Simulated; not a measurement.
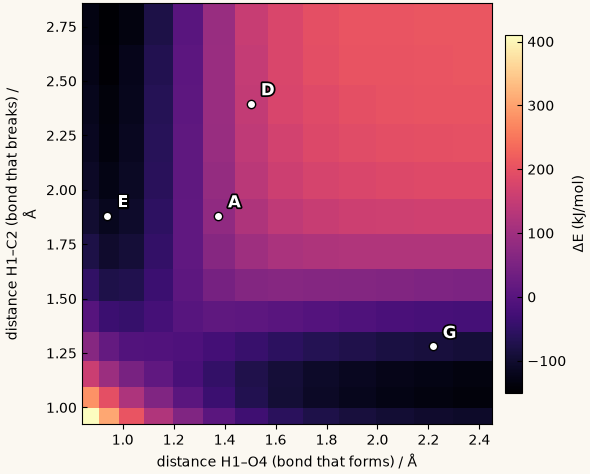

The reacting system CH4ClO (fragments CH₃Cl + HO where the first distance is long, H₂O + CH₂Cl where the second is long), spin multiplicity 2. 
- Coordinates scanned: (1) distance H1–O4 (bond that forms); (2) distance H1–C2 (bond that breaks).
- Relaxed at each point: all other coordinates.
- The grid has 13 × 13 points.
- Points are written as (first, second).
- All energies are given in kJ/mol relative to a guessed transition structure relaxed with its forming and breaking bonds held.
- Energies and slopes of some neighbouring points disagree (a jump in structure or state, or too coarse a mesh). In part of the range the unrestricted reference is strongly spin-contaminated.
- Method: UHF/def2-SVP.

The picture shows one coloured cell a grid point, lettered points.

**Rank the lettered points by energy, lowest first.**

E (−119 kJ/mol), G (−88 kJ/mol), A (78 kJ/mol), D (147 kJ/mol).

The run behind this (7 atoms in its input) took 37 min on one thread of Arm Neoverse V1. Command: `dft run input.yaml --threads 1 --pin off --max-ram 2560MiB --backend cpu --events-out ev --progress --plain --runs-dir out`. The host was shared, and the program was a development build.
